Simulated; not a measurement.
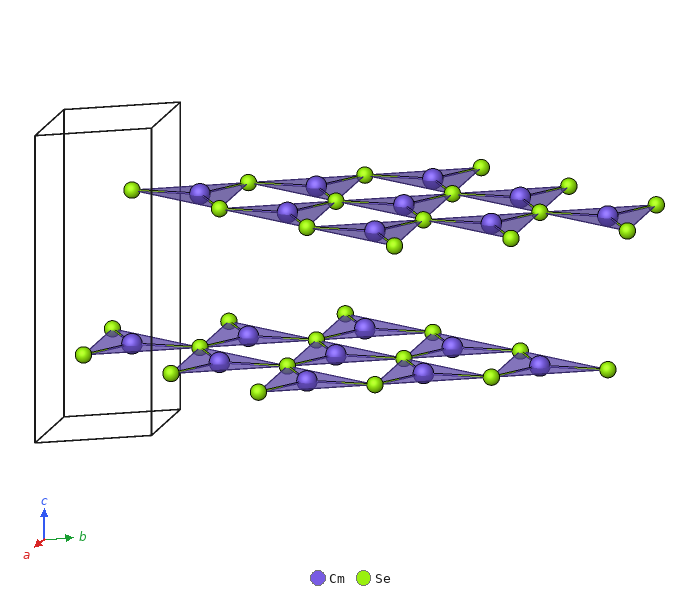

Polyhedra are drawn about Cm (bonds: Cm–Se below 3.1 Å); other atoms are plain spheres.

The compound is CmSe (space group P6_3/mmc, No. 194), taken as coordinates from a relaxation at fixed volume with DFT PBEsol, scalar-relativistic, plane waves, PAW; the starting structure was generated, so it need not be a known form of this composition.

Sharing among the drawn polyhedra:

| site | polyhedron | corner-sharing neighbours | edge-sharing | face-sharing | bond (Å) |
| --- | --- | --- | --- | --- | --- |
| Cm | CmSe3 triangle | 6 | 0 | 0 | 2.78 |

They form layers of corner-sharing triangles parallel to (001).

Run time: the PBEsol fixed-volume relaxation behind this (4 atoms in its input) needed 59 s on 4 threads (processor not recorded). The program was a development build.
